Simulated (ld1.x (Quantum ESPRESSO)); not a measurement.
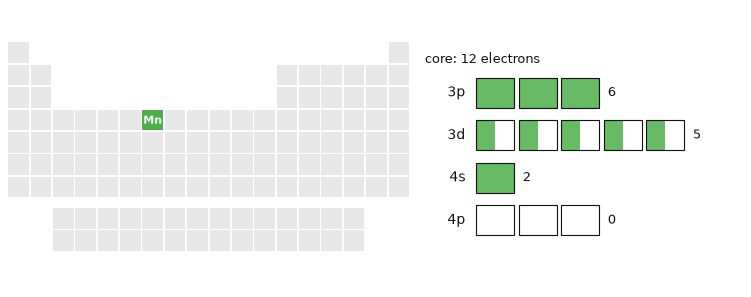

*Left, the place of manganese in the periodic table; right, the valence shells of the reference configuration: a box for each of the 2l + 1 orbitals, shaded by the share of the shell that is filled, with the electron count at the right.*

Pseudopotential generation: Mn (part 1 of 2)

- system: manganese (Mn, Z = 25), core [Ne] 3s2, reference valence 3p6 3d5 4s2 4p0, valence charge 13.
- method: TM potential, LDA (PZ), non-relativistic, made with ld1.x (Quantum ESPRESSO) 7.5

## Input
```
 &input
   title='Mn', zed=25., rel=0, dft='PZ', iswitch=3,
   config='[Ar] 3d5 4s2 4p0',
   nld=3, rlderiv=2.60, eminld=-6.0, emaxld=5.0, deld=0.02
 /
 &inputp
   pseudotype=2, tm=.true., lloc=0,
   nlcc=.true., new_core_ps=.true., rcore=1.10,
   file_pseudopw='Mn.UPF', file_wfcaegen='ae.wfc', file_wfcncgen='nc.wfc', file_beta='beta', file_chi='chi'
 /
3
3P  2  1   6.00   0.00  1.25  1.25  0.0
3D  3  2   5.00   0.00  1.50  1.50  0.0
4S  1  0   2.00   0.00  2.40  2.40  0.0
 &test
   configts(1)='3p6 3d5 4s2 4p0'
 /
```

## Input of the test run
```
 &input
   title='Mn', zed=25., rel=0, dft='PZ', iswitch=2,
   config='[Ar] 3d5 4s2 4p0'
 /
 &test
   file_pseudo='Mn.UPF', nconf=10,
   configts(1)='3p6 3d5 4s2 4p0',
   configts(2)='3p6 3d5 4s1 4p0',
   configts(3)='3p6 3d5 4s0 4p0',
   configts(4)='3p6 3d4 4s0 4p0',
   configts(5)='3p6 3d3 4s0 4p0',
   configts(6)='3p6 3d5 4s1.5 4p0',
   configts(7)='3p6 3d5 4s0 4p2',
   configts(8)='3p6 3d4 4s2 4p1',
   configts(9)='3p6 3d5 4s2 4p0', lsdts(9)=1,
   configts(10)='3p6 3d5 4s1 4p0', lsdts(10)=1
 /
```

Hardware: 1 CPU thread, shared host.

Launched with:
```bash
ld1.x < Mn.in > Mn.out
```

## The program's output
```
     Program LD1 v.7.5
     --------------------------- All-electron run ----------------------------

     Mn

     atomic number is 25.00
     dft =PZ   lsd =0 sic =0 latt =0  beta=0.20 tr2=1.0E-14
     Exchange-correlation= PZ
                           (   1   1   0   0   0   0   0)
     mesh =1187 r(mesh) = 100.09544 a.u. xmin = -7.00 dx = 0.01250
     1 Ry =  13.60569312 eV

     n l     nl                  e(Ry)          e(Ha)          e(eV)
     1 0     1S 1( 2.00)      -467.3958      -233.6979     -6359.2438
     2 0     2S 1( 2.00)       -53.7341       -26.8670      -731.0893
     2 1     2P 1( 6.00)       -46.1335       -23.0668      -627.6784
     3 0     3S 1( 2.00)        -6.1527        -3.0763       -83.7114
     3 1     3P 1( 6.00)        -3.9823        -1.9912       -54.1820
     3 2     3D 1( 5.00)        -0.5327        -0.2663        -7.2473
     4 0     4S 1( 2.00)        -0.3828        -0.1914        -5.2088
     4 1     4P 1( 0.00)        -0.1101        -0.0550        -1.4979

     final scf error:  6.3E-15 reached in  30 iterations

     Etot =   -2296.872513 Ry,   -1148.436256 Ha,  -31250.542553 eV

     Ekin =    2293.983953 Ry,    1146.991977 Ha,   31211.241698 eV
     Encl =   -5462.240643 Ry,   -2731.120322 Ha,  -74317.569957 eV
     Eh   =     970.139172 Ry,     485.069586 Ha,   13199.415863 eV
     Exc  =     -98.754995 Ry,     -49.377498 Ha,   -1343.630157 eV

     normalization and overlap integrals

     s(1S/1S) =  1.000000  <r> =   0.0617  <r2> =    0.0051  r(max) =   0.0405
     s(2S/2S) =  1.000000  <r> =   0.2831  <r2> =    0.0946  r(max) =   0.2360
     s(2P/2P) =  1.000000  <r> =   0.2486  <r2> =    0.0759  r(max) =   0.1885
     s(3S/3S) =  1.000000  <r> =   0.8618  <r2> =    0.8581  r(max) =   0.7454
     s(3P/3P) =  1.000000  <r> =   0.9087  <r2> =    0.9754  r(max) =   0.7547
     s(3D/3D) =  1.000000  <r> =   1.2135  <r2> =    1.9899  r(max) =   0.7547
     s(4S/4S) =  1.000000  <r> =   3.1007  <r2> =   11.1683  r(max) =   2.5058
     s(4P/4P) =  1.000000  <r> =   4.4056  <r2> =   23.1672  r(max) =   3.3825

     ------------------------ End of All-electron run ------------------------

     --------------------- Generating NC pseudopotential ---------------------

      Generating local pot.: lloc=0, matching radius rcloc =   2.4000

      Computing core charge for nlcc:

       r > 1.11 : true rho core
      Core charge pseudized with two Bessel functions
      Integrated core pseudo-charge :   2.77

      Wfc   3P  rcut= 1.260  Using Troullier-Martins method

      Wfc   3D  rcut= 1.501  Using Troullier-Martins method

     ------------------- End of pseudopotential generation -------------------

     --------------------------- All-electron run ----------------------------

     Mn

     atomic number is 25.00
     dft =PZ   lsd =0 sic =0 latt =0  beta=0.20 tr2=1.0E-14
     Exchange-correlation= PZ
                           (   1   1   0   0   0   0   0)
     mesh =1187 r(mesh) = 100.09544 a.u. xmin = -7.00 dx = 0.01250
     1 Ry =  13.60569312 eV

     n l     nl                  e(Ry)          e(Ha)          e(eV)
     1 0     1S 1( 2.00)      -467.3958      -233.6979     -6359.2438
     2 0     2S 1( 2.00)       -53.7341       -26.8670      -731.0893
     2 1     2P 1( 6.00)       -46.1335       -23.0668      -627.6784
     3 0     3S 1( 2.00)        -6.1527        -3.0763       -83.7114
     3 1     3P 1( 6.00)        -3.9823        -1.9912       -54.1820
     3 2     3D 1( 5.00)        -0.5327        -0.2663        -7.2473
     4 0     4S 1( 2.00)        -0.3828        -0.1914        -5.2088
     4 1     4P 1( 0.00)        -0.1101        -0.0550        -1.4979

     final scf error:  6.3E-15 reached in  30 iterations

     Etot =   -2296.872513 Ry,   -1148.436256 Ha,  -31250.542553 eV

     Ekin =    2293.983953 Ry,    1146.991977 Ha,   31211.241698 eV
     Encl =   -5462.240643 Ry,   -2731.120322 Ha,  -74317.569957 eV
     Eh   =     970.139172 Ry,     485.069586 Ha,   13199.415863 eV
     Exc  =     -98.754995 Ry,     -49.377498 Ha,   -1343.630157 eV

     normalization and overlap integrals

     s(1S/1S) =  1.000000  <r> =   0.0617  <r2> =    0.0051  r(max) =   0.0405
     s(2S/2S) =  1.000000  <r> =   0.2831  <r2> =    0.0946  r(max) =   0.2360
     s(2P/2P) =  1.000000  <r> =   0.2486  <r2> =    0.0759  r(max) =   0.1885
     s(3S/3S) =  1.000000  <r> =   0.8618  <r2> =    0.8581  r(max) =   0.7454
     s(3P/3P) =  1.000000  <r> =   0.9087  <r2> =    0.9754  r(max) =   0.7547
     s(3D/3D) =  1.000000  <r> =   1.2135  <r2> =    1.9899  r(max) =   0.7547
     s(4S/4S) =  1.000000  <r> =   3.1007  <r2> =   11.1683  r(max) =   2.5058
     s(4P/4P) =  1.000000  <r> =   4.4056  <r2> =   23.1672  r(max) =   3.3825

     ------------------------ End of All-electron run ------------------------

     Computing logarithmic derivative in   2.58543
     Computing logarithmic derivative in   2.58543
     Computing the partial wave expansion
       no projector for channel:   0
     R is outside the sphere for l=    1 j= 0.00
     R is outside the sphere for l=    2 j= 0.00

     ---------------------- Testing the pseudopotential ----------------------

     Mn

     atomic number is 25.00   valence charge is 13.00
     dft =PZ   lsd =0 sic =0 latt =0  beta=0.20 tr2=1.0E-14
     mesh =1187 r(mesh) = 100.09544 xmin = -7.00 dx = 0.01250

     n l     nl             e AE (Ry)        e PS (Ry)    De AE-PS (Ry)
     2 1     3P   1( 6.00)       -3.98230       -3.98230        0.00000
     3 2     3D   1( 5.00)       -0.53267       -0.53267       -0.00000
     1 0     4S   1( 2.00)       -0.38284       -0.38284        0.00000
     3 1     4P   1( 0.00)       -0.11010       -0.07143       -0.03866  !

     eps = 6.9E-15  iter =  9

     Etot =   -2296.872513 Ry,   -1148.436256 Ha,  -31250.542553 eV
     Etotps =  -150.140251 Ry,     -75.070126 Ha,   -2042.762183 eV

     Ekin =      92.421385 Ry,      46.210692 Ha,    1257.456997 eV
     Encl =    -207.517041 Ry,    -103.758520 Ha,   -2823.413173 eV
     Ehrt =     123.313117 Ry,      61.656558 Ha,    1677.760428 eV
     Ecxc =     -23.880125 Ry,     -11.940063 Ha,    -324.905658 eV
     (Ecc =      -3.519042 Ry,      -1.759521 Ha,     -47.879005 eV)
     Epseu=    -134.477587 Ry,     -67.238793 Ha,   -1829.660777 eV

     ---------------------- End of pseudopotential test ----------------------
```

## Output of the test run (extracts)
```
     ---------------------- Testing the pseudopotential ----------------------

     Mn

     atomic number is 25.00   valence charge is 13.00
     dft =PZ   lsd =0 sic =0 latt =0  beta=0.20 tr2=1.0E-14
     mesh =1187 r(mesh) = 100.09544 xmin = -7.00 dx = 0.01250

     n l     nl             e AE (Ry)        e PS (Ry)    De AE-PS (Ry)
     2 1     3P   1( 6.00)       -3.98230       -3.98230        0.00000
     3 2     3D   1( 5.00)       -0.53267       -0.53267       -0.00000
     1 0     4S   1( 2.00)       -0.38284       -0.38284        0.00000
     3 1     4P   1( 0.00)       -0.11010       -0.07143       -0.03866  !

     eps = 2.5E-15  iter = 10

     Etot =   -2296.872513 Ry,   -1148.436256 Ha,  -31250.542553 eV
     Etotps =  -150.140251 Ry,     -75.070125 Ha,   -2042.762178 eV

     Ekin =      92.421384 Ry,      46.210692 Ha,    1257.456994 eV
     Encl =    -207.517040 Ry,    -103.758520 Ha,   -2823.413165 eV
     Ehrt =     123.313116 Ry,      61.656558 Ha,    1677.760417 eV
     Ecxc =     -23.880125 Ry,     -11.940063 Ha,    -324.905656 eV
     (Ecc =      -3.519042 Ry,      -1.759521 Ha,     -47.879005 eV)
     Epseu=    -134.477586 Ry,     -67.238793 Ha,   -1829.660767 eV

     ---------------------- End of pseudopotential test ----------------------

     ---------------------- Testing the pseudopotential ----------------------

     Mn

     atomic number is 25.00   valence charge is 13.00
     dft =PZ   lsd =0 sic =0 latt =0  beta=0.20 tr2=1.0E-14
     mesh =1187 r(mesh) = 100.09544 xmin = -7.00 dx = 0.01250

     n l     nl             e AE (Ry)        e PS (Ry)    De AE-PS (Ry)
     2 1     3P   1( 6.00)       -4.58982       -4.58387       -0.00595  !
     3 2     3D   1( 5.00)       -1.13262       -1.12945       -0.00317
     1 0     4S   1( 1.00)       -0.88365       -0.88452        0.00086
     3 1     4P   1( 0.00)       -0.54276       -0.46412       -0.07864  !

     eps = 4.0E-15  iter =  9

     Etot =   -2296.244783 Ry,   -1148.122392 Ha,  -31242.001858 eV
     Etotps =  -149.512201 Ry,     -74.756101 Ha,   -2034.217126 eV
     dEtot_ae =       0.627729 Ry
     dEtot_ps =       0.628050 Ry,   Delta E=      -0.000320 Ry

     Ekin =      92.981816 Ry,      46.490908 Ha,    1265.082060 eV
     Encl =    -199.460077 Ry,     -99.730039 Ha,   -2713.792602 eV
     Ehrt =     115.861955 Ry,      57.930977 Ha,    1576.382198 eV
     Ecxc =     -23.523841 Ry,     -11.761920 Ha,    -320.058161 eV
     (Ecc =      -3.519042 Ry,      -1.759521 Ha,     -47.879005 eV)
     Epseu=    -135.372054 Ry,     -67.686027 Ha,   -1841.830621 eV

     ---------------------- End of pseudopotential test ----------------------

     ---------------------- Testing the pseudopotential ----------------------

     Mn

     atomic number is 25.00   valence charge is 13.00
     dft =PZ   lsd =0 sic =0 latt =0  beta=0.20 tr2=1.0E-14
     mesh =1187 r(mesh) = 100.09544 xmin = -7.00 dx = 0.01250

     n l     nl             e AE (Ry)        e PS (Ry)    De AE-PS (Ry)
     2 1     3P   1( 6.00)       -5.29203       -5.28014       -0.01189  !
     3 2     3D   1( 5.00)       -1.82081       -1.81526       -0.00555  !
     1 0     4S   1( 0.00)       -1.42224       -1.42678        0.00454
     3 1     4P   1( 0.00)       -1.01724       -0.89130       -0.12594  !

     eps = 2.2E-15  iter =  7

     Etot =   -2295.091492 Ry,   -1147.545746 Ha,  -31226.310534 eV
     Etotps =  -148.356675 Ry,     -74.178338 Ha,   -2018.495399 eV
     dEtot_ae =       1.781021 Ry
     dEtot_ps =       1.783575 Ry,   Delta E=      -0.002555 Ry

     Ekin =      93.745892 Ry,      46.872946 Ha,    1275.477835 eV
     Encl =    -190.144562 Ry,     -95.072281 Ha,   -2587.048555 eV
     Ehrt =     107.870855 Ry,      53.935427 Ha,    1467.657747 eV
     Ecxc =     -23.159383 Ry,     -11.579691 Ha,    -315.099452 eV
     (Ecc =      -3.519042 Ry,      -1.759521 Ha,     -47.879005 eV)
     Epseu=    -136.669478 Ry,     -68.334739 Ha,   -1859.482974 eV

     ---------------------- End of pseudopotential test ----------------------

     ---------------------- Testing the pseudopotential ----------------------

     Mn

     atomic number is 25.00   valence charge is 13.00
     dft =PZ   lsd =0 sic =0 latt =0  beta=0.20 tr2=1.0E-14
     mesh =1187 r(mesh) = 100.09544 xmin = -7.00 dx = 0.01250

     n l     nl             e AE (Ry)        e PS (Ry)    De AE-PS (Ry)
     2 1     3P   1( 6.00)       -6.60703       -6.65433        0.04729  !
     3 2     3D   1( 4.00)       -3.06675       -3.09784        0.03109  !
     1 0     4S   1( 0.00)       -2.19675       -2.20515        0.00841  !
     3 1     4P   1( 0.00)       -1.70826       -1.48792       -0.22034  !

     eps = 3.9E-15  iter =  7

     Etot =   -2292.665373 Ry,   -1146.332686 Ha,  -31193.301493 eV
     Etotps =  -145.917962 Ry,     -72.958981 Ha,   -1985.315013 eV
     dEtot_ae =       4.207140 Ry
     dEtot_ps =       4.222289 Ry,   Delta E=      -0.015148 Ry

     Ekin =      87.821186 Ry,      43.910593 Ha,    1194.868103 eV
     Encl =    -175.530214 Ry,     -87.765107 Ha,   -2388.210224 eV
     Ehrt =      93.523135 Ry,      46.761568 Ha,    1272.447078 eV
     Ecxc =     -21.833282 Ry,     -10.916641 Ha,    -297.056937 eV
     (Ecc =      -3.519042 Ry,      -1.759521 Ha,     -47.879005 eV)
     Epseu=    -129.898787 Ry,     -64.949394 Ha,   -1767.363033 eV

     ---------------------- End of pseudopotential test ----------------------

     ---------------------- Testing the pseudopotential ----------------------

     Mn

     atomic number is 25.00   valence charge is 13.00
     dft =PZ   lsd =0 sic =0 latt =0  beta=0.20 tr2=1.0E-14
     mesh =1187 r(mesh) = 100.09544 xmin = -7.00 dx = 0.01250

     n l     nl             e AE (Ry)        e PS (Ry)    De AE-PS (Ry)
     2 1     3P   1( 6.00)       -8.10371       -8.20647        0.10276  !
     3 2     3D   1( 3.00)       -4.50627       -4.56057        0.05430  !
     1 0     4S   1( 0.00)       -3.07145       -3.09614        0.02469  !
     3 1     4P   1( 0.00)       -2.50898       -2.16622       -0.34276  !

     eps = 3.0E-15  iter =  7

     Etot =   -2288.893689 Ry,   -1144.446844 Ha,  -31141.985120 eV
     Etotps =  -142.101280 Ry,     -71.050640 Ha,   -1933.386412 eV
     dEtot_ae =       7.978824 Ry
     dEtot_ps =       8.038971 Ry,   Delta E=      -0.060146 Ry

     Ekin =      79.869018 Ry,      39.934509 Ha,    1086.673352 eV
     Encl =    -159.786238 Ry,     -79.893119 Ha,   -2174.002519 eV
     Ehrt =      78.704018 Ry,      39.352009 Ha,    1070.822715 eV
     Ecxc =     -20.266952 Ry,     -10.133476 Ha,    -275.745933 eV
     (Ecc =      -3.519042 Ry,      -1.759521 Ha,     -47.879005 eV)
     Epseu=    -120.621126 Ry,     -60.310563 Ha,   -1641.134027 eV

     ---------------------- End of pseudopotential test ----------------------

     ---------------------- Testing the pseudopotential ----------------------

     Mn

     atomic number is 25.00   valence charge is 13.00
     dft =PZ   lsd =0 sic =0 latt =0  beta=0.20 tr2=1.0E-14
     mesh =1187 r(mesh) = 100.09544 xmin = -7.00 dx = 0.01250

     n l     nl             e AE (Ry)        e PS (Ry)    De AE-PS (Ry)
     2 1     3P   1( 6.00)       -4.27228       -4.26946       -0.00282
     3 2     3D   1( 5.00)       -0.81958       -0.81804       -0.00155
     1 0     4S   1( 1.50)       -0.62497       -0.62524        0.00027
     3 1     4P   1( 0.00)       -0.31621       -0.25771       -0.05850  !

     eps = 1.1E-15  iter =  9

     Etot =   -2296.621359 Ry,   -1148.310679 Ha,  -31247.125429 eV
     Etotps =  -149.889042 Ry,     -74.944521 Ha,   -2039.344310 eV
     dEtot_ae =       0.251154 Ry
     dEtot_ps =       0.251209 Ry,   Delta E=      -0.000055 Ry

     Ekin =      92.680897 Ry,      46.340448 Ha,    1260.987843 eV
     Encl =    -203.669781 Ry,    -101.834891 Ha,   -2771.068540 eV
     Ehrt =     119.685959 Ry,      59.842979 Ha,    1628.410429 eV
     Ecxc =     -23.706781 Ry,     -11.853390 Ha,    -322.547184 eV
     (Ecc =      -3.519042 Ry,      -1.759521 Ha,     -47.879005 eV)
     Epseu=    -134.879336 Ry,     -67.439668 Ha,   -1835.126858 eV

     ---------------------- End of pseudopotential test ----------------------

     ---------------------- Testing the pseudopotential ----------------------

     Mn

     atomic number is 25.00   valence charge is 13.00
     dft =PZ   lsd =0 sic =0 latt =0  beta=0.20 tr2=1.0E-14
     mesh =1187 r(mesh) = 100.09544 xmin = -7.00 dx = 0.01250

     n l     nl             e AE (Ry)        e PS (Ry)    De AE-PS (Ry)
     2 1     3P   1( 6.00)       -4.20019       -4.30479        0.10459  !
     3 2     3D   1( 5.00)       -0.74124       -0.84524        0.10400  !
     1 0     4S   1( 0.00)       -0.51136       -0.57886        0.06750  !
     3 1     4P   1( 2.00)       -0.20747       -0.19526       -0.01221  !

     eps = 7.5E-16  iter = 14

     Etot =   -2296.295682 Ry,   -1148.147841 Ha,  -31242.694374 eV
     Etotps =  -149.446473 Ry,     -74.723236 Ha,   -2033.322848 eV
     dEtot_ae =       0.576831 Ry
     dEtot_ps =       0.693778 Ry,   Delta E=      -0.116947 Ry

     Ekin =      93.898232 Ry,      46.949116 Ha,    1277.550528 eV
     Encl =    -203.073371 Ry,    -101.536685 Ha,   -2762.953964 eV
     Ehrt =     119.422595 Ry,      59.711298 Ha,    1624.827182 eV
     Ecxc =     -23.650954 Ry,     -11.825477 Ha,    -321.787624 eV
     (Ecc =      -3.519042 Ry,      -1.759521 Ha,     -47.879005 eV)
     Epseu=    -136.042975 Ry,     -68.021488 Ha,   -1850.958970 eV

     ---------------------- End of pseudopotential test ----------------------

     ---------------------- Testing the pseudopotential ----------------------

     Mn

     atomic number is 25.00   valence charge is 13.00
     dft =PZ   lsd =0 sic =0 latt =0  beta=0.20 tr2=1.0E-14
     mesh =1187 r(mesh) = 100.09544 xmin = -7.00 dx = 0.01250

     n l     nl             e AE (Ry)        e PS (Ry)    De AE-PS (Ry)
     2 1     3P   1( 6.00)       -4.50572       -4.63123        0.12551  !
     3 2     3D   1( 4.00)       -0.99720       -1.10024        0.10303  !
     1 0     4S   1( 2.00)       -0.53247       -0.57436        0.04189  !
     3 1     4P   1( 1.00)       -0.20241       -0.16382       -0.03859  !

     eps = 4.8E-15  iter = 21

     Etot =   -2296.270672 Ry,   -1148.135336 Ha,  -31242.354084 eV
     Etotps =  -149.452374 Ry,     -74.726187 Ha,   -2033.403138 eV
     dEtot_ae =       0.601841 Ry
     dEtot_ps =       0.687877 Ry,   Delta E=      -0.086035 Ry

     Ekin =      87.346805 Ry,      43.673403 Ha,    1188.413825 eV
     Encl =    -201.808111 Ry,    -100.904055 Ha,   -2745.739224 eV
     Ehrt =     116.238971 Ry,      58.119486 Ha,    1581.511774 eV
     Ecxc =     -23.051902 Ry,     -11.525951 Ha,    -313.637108 eV
     (Ecc =      -3.519042 Ry,      -1.759521 Ha,     -47.879005 eV)
     Epseu=    -128.178138 Ry,     -64.089069 Ha,   -1743.952405 eV

     ---------------------- End of pseudopotential test ----------------------
```

(Continued in part 2.) Outcome of the run: generated.

Cost: the run behind this took 1.1 s on one thread (processor not recorded).
